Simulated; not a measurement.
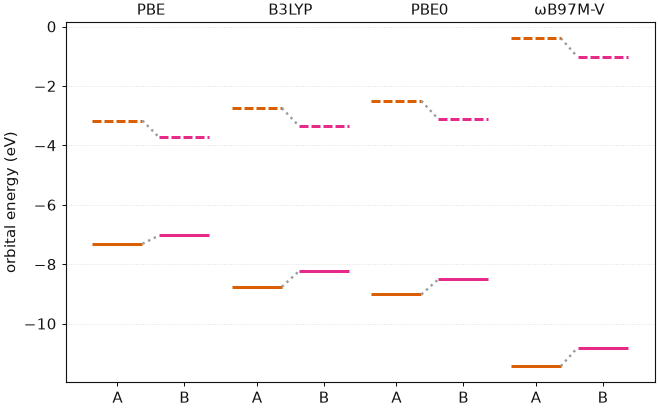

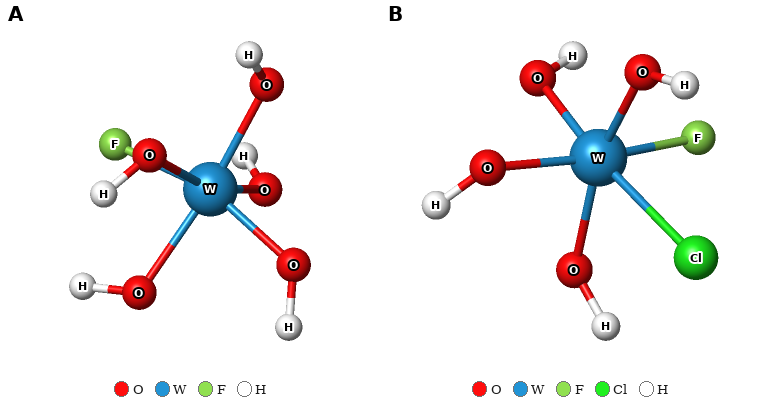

One change: A, WH₅O₅F (SMILES [OH][W]([OH])([OH])([OH])([OH])[F]), becomes B, WH₄O₄ClF (SMILES [OH][W]([OH])([OH])([OH])([F])[Cl]). OH on W is replaced by Cl. HOMO (solid) and LUMO (dashed) computed in def2-TZVPP at PBE0-D4/def2-TZVP geometries, both minima by their frequencies, gas phase.

What does the change do to HOMO and LUMO?

Answer. PBE: the HOMO rises by 0.28 eV, the LUMO falls by 0.57 eV, and the separation goes from 4.15 to 3.30 eV. B3LYP: the HOMO rises by 0.52 eV, the LUMO falls by 0.59 eV, and the separation goes from 6.01 to 4.91 eV. PBE0: the HOMO rises by 0.50 eV, the LUMO falls by 0.61 eV, and the separation goes from 6.52 to 5.40 eV. ωB97M-V: the HOMO rises by 0.62 eV, the LUMO falls by 0.64 eV, and the separation goes from 11.04 to 9.78 eV.

Do the functionals agree on the effect?

Answer. They agree on the direction for both levels; the HOMO shift lies between 0.28 and 0.62 eV and the LUMO shift between −0.64 and −0.57 eV, while the separations themselves differ by up to 6.9 eV between functionals.

Caveats: core potentials past krypton; spin-orbit coupling is left out, and with W it can shift these values.
